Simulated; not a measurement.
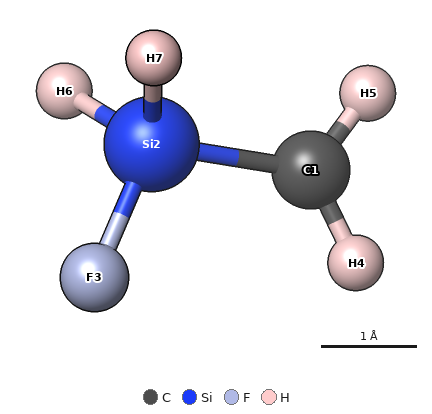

**Figure 1.** The structure as given in the input (ball-and-stick view, seen at a tilt; atoms are numbered from 1 in the order of the input).

Geometry relaxation of CH₄FSi

System: CH₄FSi, multiplicity 2, SMILES [CH2][SiH2]F.
Method: B3LYP/def2-SVP, UKS.

The geometry comes from this level: PBE0-D4/def2-TZVP. Figures and captions count atoms from 1; the log counts them from 0 in places.

**Input file**
```yaml
crystal:
  periodic: [false, false, false]
  atoms:
    - {symbol: C, position_ang: [-0.871900, 0.281100, -0.615800]}
    - {symbol: Si, position_ang: [0.588600, -0.157300, 0.392500]}
    - {symbol: F, position_ang: [0.652600, -1.749500, 0.550500]}
    - {symbol: H, position_ang: [-1.536000, -0.466000, -1.038500]}
    - {symbol: H, position_ang: [-1.136000, 1.310700, -0.837900]}
    - {symbol: H, position_ang: [0.509900, 0.430600, 1.755300]}
    - {symbol: H, position_ang: [1.854000, 0.282500, -0.251700]}
basis:
  gaussian:
    orbitals: def2-SVP
magnetization:
  spin_polarized: true
  initial_magnetization: 1
hamiltonian:
  xc: {name: B3LYP}
relax: {}
```

Launch command:
```bash
dft run molecule.yaml --threads 1 --pin off --max-ram 3480MiB --events-out events.jsonl --progress --plain --runs-dir runs
```

**Output**
```
The last accepted step is kept in runs//last_step.txt (removed where the run ends without a failure and the disk answers)
Functional definition: B3LYP
  name "B3LYP"
  parameter a0 = 0.2
  parameter ax = 0.72
  parameter ac = 0.81
  exchange = (1 - a0 - ax)*slater_x + ax*b88_x + a0*exact_x
  correlation = (1 - ac)*vwn_rpa_c + ac*lyp_c
691 factors; integrals over basis functions are off by at most 4.6e-4 eV
mean field evaluation 1: about -11687.7003 eV, gradient 3.0e1 eV
mean field evaluation 2: about -11685.5154 eV, gradient 3.9e1 eV
mean field evaluation 4: about -11691.6355 eV, gradient 1.8e0 eV
mean field evaluation 8: about -11691.6544 eV, gradient 4.9e-2 eV
mean field evaluation 16: about -11691.6544 eV, gradient 6.0e-5 eV
mean field -11691.65444929 eV, -429.6603761236 hartree, gradient 6.0e-5 eV, S^2 0.753308; 0 other end points of the search recorded, 0 dependent functions left out
the calculation of the forces begins
reference -11691.65466537 eV, -429.6603840643 hartree; 17, 16 occupied and 49, 50 virtual orbitals, 691 factors
relax step   1: F+E_penalty+E_count = -11691.65444929 eV  Δ(F+E_penalty+E_count) = +0.000e0 eV  max|allowed force component| = 1.075e0 eV/Å  Δτ_max = 0.0000 Å  (26 SCF iters, accepted)
these checks for a lower state are left out or cut short: starts, cluster_reference, orbital_swaps, neighbouring_geometries, increment
691 factors; integrals over basis functions are off by at most 4.6e-4 eV
mean field -11691.67143171 eV, -429.6610002156 hartree, gradient 5.8e-5 eV, S^2 0.753380; 0 other end points of the search recorded, 0 dependent functions left out
the calculation of the forces begins
reference -11691.67164786 eV, -429.6610081591 hartree; 17, 16 occupied and 49, 50 virtual orbitals, 691 factors
relax step   2: F+E_penalty+E_count = -11691.67143171 eV  Δ(F+E_penalty+E_count) = -1.698e-2 eV  max|allowed force component| = 5.799e-1 eV/Å  Δτ_max = 0.0175 Å  (26 SCF iters, accepted)
these checks for a lower state are left out or cut short: starts, cluster_reference, orbital_swaps, neighbouring_geometries, increment
691 factors; integrals over basis functions are off by at most 4.7e-4 eV
mean field -11691.67697227 eV, -429.6612038278 hartree, gradient 5.9e-5 eV, S^2 0.753410; 0 other end points of the search recorded, 0 dependent functions left out
the calculation of the forces begins
reference -11691.67718828 eV, -429.6612117660 hartree; 17, 16 occupied and 49, 50 virtual orbitals, 691 factors
relax step   3: F+E_penalty+E_count = -11691.67697227 eV  Δ(F+E_penalty+E_count) = -5.541e-3 eV  max|allowed force component| = 7.636e-2 eV/Å  Δτ_max = 0.0120 Å  (25 SCF iters, accepted)
these checks for a lower state are left out or cut short: starts, cluster_reference, orbital_swaps, neighbouring_geometries, increment
691 factors; integrals over basis functions are off by at most 4.7e-4 eV
mean field -11691.67705651 eV, -429.6612069234 hartree, gradient 5.5e-5 eV, S^2 0.753409; 0 other end points of the search recorded, 0 dependent functions left out
the calculation of the forces begins
reference -11691.67727248 eV, -429.6612148602 hartree; 17, 16 occupied and 49, 50 virtual orbitals, 691 factors
relax step   4: F+E_penalty+E_count = -11691.67705651 eV  Δ(F+E_penalty+E_count) = -8.424e-5 eV  max|allowed force component| = 4.537e-3 eV/Å  Δτ_max = 0.0018 Å  (20 SCF iters, accepted)
691 factors; integrals over basis functions are off by at most 4.7e-4 eV
mean field evaluation 32: about -11691.6771 eV, gradient 5.5e-5 eV
```

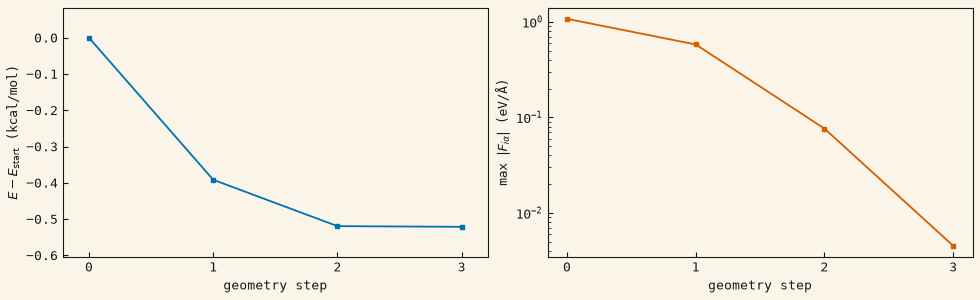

**Figure 2.** Progress of the relaxation, step by step (the first geometry is step 0 here and step 1 in the log).

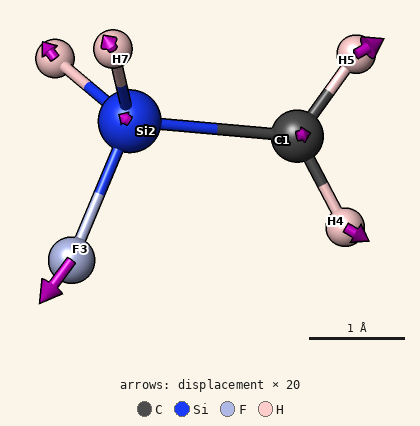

**Figure 3.** The starting structure with the displacements as pink arrows, magnified 20 times (ball-and-stick view, seen at a tilt). The two geometries are laid on each other by the best rigid fit. The energy falls by 0.52 kcal/mol in 3 geometry steps. The largest force component goes from 1.1 to 0.0045 eV/Å. The atom that moves furthest after the best rigid fit is F3 (0.030 Å). Largest moves by element: F 0.030 Å, H 0.019 Å, C 0.008 Å, Si 0.007 Å. Among the contacts that change: Si2–F3 1.601 → 1.631 Å, C1–Si2 1.828 → 1.842 Å, C1–H4 1.085 → 1.096 Å, Si2–H6 1.486 → 1.492 Å. (Atoms are counted from 1 in the order of the input.)

```
mean field -11691.67705651 eV, -429.6612069234 hartree, gradient 5.5e-5 eV, S^2 0.753409; 1 other end points of the search recorded, 0 dependent functions left out
the calculation of the forces begins
reference -11691.67727248 eV, -429.6612148602 hartree; 17, 16 occupied and 49, 50 virtual orbitals, 691 factors
Total energy: -11691.67727248 eV, -429.6612148602 hartree
Atom 0 at    -0.877697     0.285320    -0.619504 Å, force    -0.000622     0.001791    -0.000862 eV/Å
Atom 1 at     0.594579    -0.155793     0.396408 Å, force     0.001932     0.004537     0.001703 eV/Å
Atom 2 at     0.658993    -1.777338     0.557905 Å, force    -0.001750    -0.001529    -0.001221 eV/Å
Atom 3 at    -1.546633    -0.469381    -1.048774 Å, force     0.002818    -0.001999     0.001396 eV/Å
Atom 4 at    -1.147548     1.324280    -0.843540 Å, force     0.000043    -0.000520     0.000948 eV/Å
Atom 5 at     0.515855     0.437734     1.762557 Å, force    -0.000809    -0.000735    -0.001561 eV/Å
Atom 6 at     1.863651     0.287279    -0.250651 Å, force    -0.001612    -0.001546    -0.000404 eV/Å
Dipole moment:    -0.133242     0.312174    -0.112754 e Å
```

**Trajectory as extended XYZ (Å, eV, eV/Å), 4 frames, from step=1 to step=4**
```
7
Properties=species:S:1:pos:R:3:forces:R:3 step=1 energy=-11691.65445
C    -0.8719    0.2811   -0.6158    0.0902   0.0168   0.0622
Si    0.5886   -0.1573    0.3925    0.1178   0.8309   0.0189
F     0.6526   -1.7495    0.5505    0.0462  -1.0750   0.1083
H    -1.5360   -0.4660   -1.0385   -0.2375  -0.2600  -0.1523
H    -1.1360    1.3107   -0.8379   -0.1075   0.3536  -0.0876
H     0.5099    0.4306    1.7553   -0.0012   0.0724   0.0944
H     1.8540    0.2825   -0.2517    0.0920   0.0613  -0.0439
7
Properties=species:S:1:pos:R:3:forces:R:3 step=2 energy=-11691.67143
C    -0.8749    0.2833   -0.6176   -0.0232  -0.0006  -0.0154
Si    0.5912   -0.1612    0.3946    0.0765   0.5536   0.0120
F     0.6573   -1.7658    0.5549    0.0209  -0.5799   0.0558
H    -1.5442   -0.4684   -1.0447   -0.0615  -0.0611  -0.0401
H    -1.1415    1.3203   -0.8417   -0.0240   0.0858  -0.0192
H     0.5143    0.4362    1.7585   -0.0063   0.0028   0.0213
H     1.8590    0.2877   -0.2496    0.0176  -0.0005  -0.0144
7
Properties=species:S:1:pos:R:3:forces:R:3 step=3 energy=-11691.67697
C    -0.8770    0.2852   -0.6193   -0.0117  -0.0080  -0.0064
Si    0.5948   -0.1572    0.3967    0.0039   0.0764  -0.0035
F     0.6599   -1.7770    0.5580    0.0009  -0.0537   0.0047
H    -1.5474   -0.4688   -1.0482    0.0071   0.0018   0.0039
H    -1.1462    1.3243   -0.8436    0.0026   0.0003   0.0023
H     0.5141    0.4378    1.7629    0.0054  -0.0088  -0.0110
H     1.8631    0.2879   -0.2521   -0.0082  -0.0080   0.0101
7
Properties=species:S:1:pos:R:3:forces:R:3 step=4 energy=-11691.67706
C    -0.8777    0.2853   -0.6195   -0.0006   0.0018  -0.0009
Si    0.5946   -0.1558    0.3964    0.0019   0.0045   0.0017
F     0.6590   -1.7773    0.5579   -0.0018  -0.0015  -0.0012
H    -1.5466   -0.4694   -1.0488    0.0028  -0.0020   0.0014
H    -1.1475    1.3243   -0.8435    0.0000  -0.0005   0.0009
H     0.5159    0.4377    1.7626   -0.0008  -0.0007  -0.0016
H     1.8637    0.2873   -0.2507   -0.0016  -0.0015  -0.0004
```

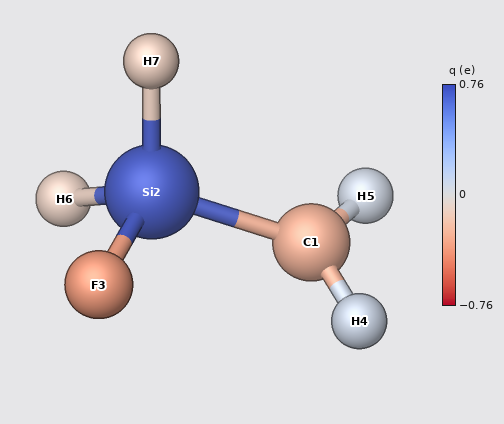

**Figure 4.** Mulliken charges, as the colour of each atom (ball-and-stick view, seen at a tilt; atoms are numbered from 1 in the order of the input). By element: C −0.29, Si +0.72, F −0.35 and H −0.11 to +0.08 e.

**Key numbers**

```json
{"quantity": "outcome", "value": "converged"}
{"quantity": "total energy", "value": "−429.661215 hartree"}
{"quantity": "basis functions", "value": "66"}
{"quantity": "largest force", "value": "0.005 eV/Å"}
{"quantity": "⟨S²⟩", "value": "0.753"}
{"quantity": "SCF solution under orbital rotations", "value": "stable"}
{"quantity": "dipole moment", "value": "1.72 D"}
{"quantity": "hardware", "value": "1 thread of Arm Neoverse V1, 24 GiB of memory available, shared host"}
{"quantity": "wall time", "value": "13 s"}
{"quantity": "peak memory", "value": "0.15 GiB"}
```
